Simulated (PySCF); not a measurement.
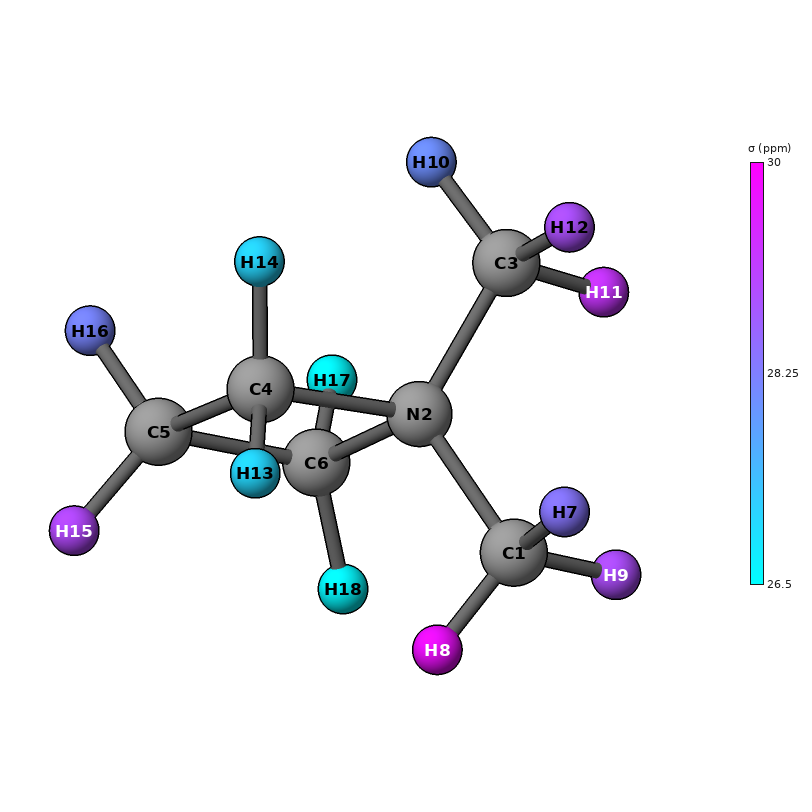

Atoms are coloured by their isotropic NMR shieldings (H only, the others grey). State: charge +1, singlet. Geometry: a frame of a GFN2-xTB molecular-dynamics simulation, not a minimum. Properties computed with GIAO PBE0/pcSseg-1 NMR shielding, non-relativistic, gas phase (PySCF 2.14.0).

Which H atom is the most shielded (lowest chemical shift)?

Answer. H8 (29.78 ppm).

Which H atom is the least shielded (highest chemical shift)?

Answer. H17 (26.58 ppm).

How wide is the range of H shifts?

Answer. 3.20 ppm.

List the isotropic NMR shieldings of the H atoms.

```csv
atom,σ (ppm)
H7,28.36
H8,29.78
H9,28.91
H10,28.03
H11,29.26
H12,28.89
H13,27.02
H14,27.05
H15,28.99
H16,28.15
H17,26.58
H18,26.59
```

Cost: the PBE0/pcSseg-1 NMR shielding run behind this (18 atoms in its input) took 46 s of wall time on one thread (processor not recorded).
